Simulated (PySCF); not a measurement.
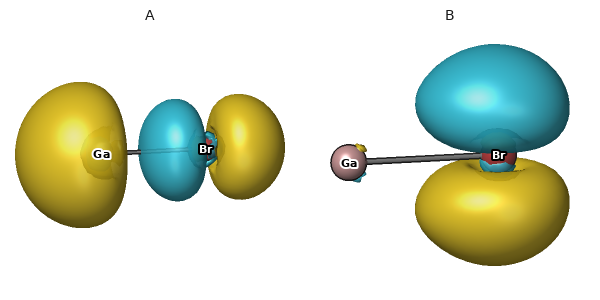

*GaBr. Two frontier orbitals, each drawn at the value that holds 80 % of its norm (yellow and cyan are the two phases), in no order; of a degenerate pair one member is drawn.*

All numbers below come from PySCF 2.14.0, PBE0/x2c-SVPall, spin-free X2C-1e, Gaussian nucleus, at a bond length of 2.370 Å.

### Label each orbital by symmetry, say whether it is occupied, and order them by energy.

Orbital B: π, occupied, −8.04 eV; mainly on Br (95 %).
Orbital A: σ, occupied, −7.29 eV; shared between the atoms (Ga 55 %, Br 45 %).
